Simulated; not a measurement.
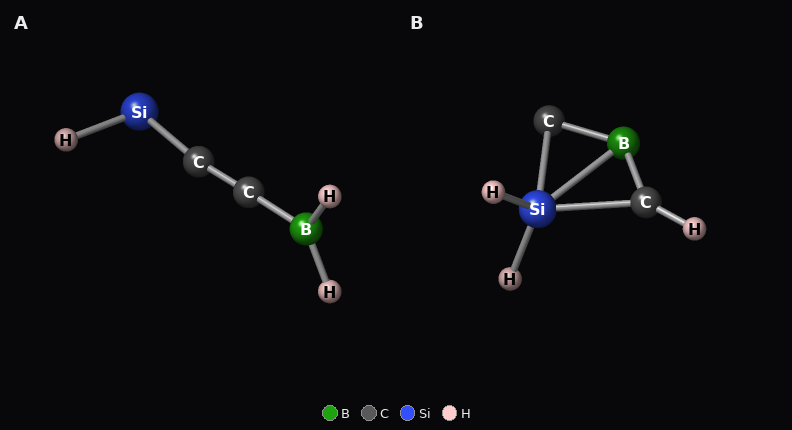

2 stationary structures of one formula. Geometries: PBE-D4/def2-SVP. Electronic energies: PBE-D4/def2-SVP, without zero-point energy. No frequency run is at hand to confirm each as a minimum. Each is one conformer, not always the lowest.

Which structure is the most stable?

Answer. A is lowest; B lies 181.8 kJ/mol above it (Cs).

Timing: of two timed runs behind this (inputs of 7 atoms), the shorter took 8.5 s of wall time and the longer 25 s, on 2 threads of Arm Neoverse V1. The hosts were shared, so the times are rough. The program was a development build.
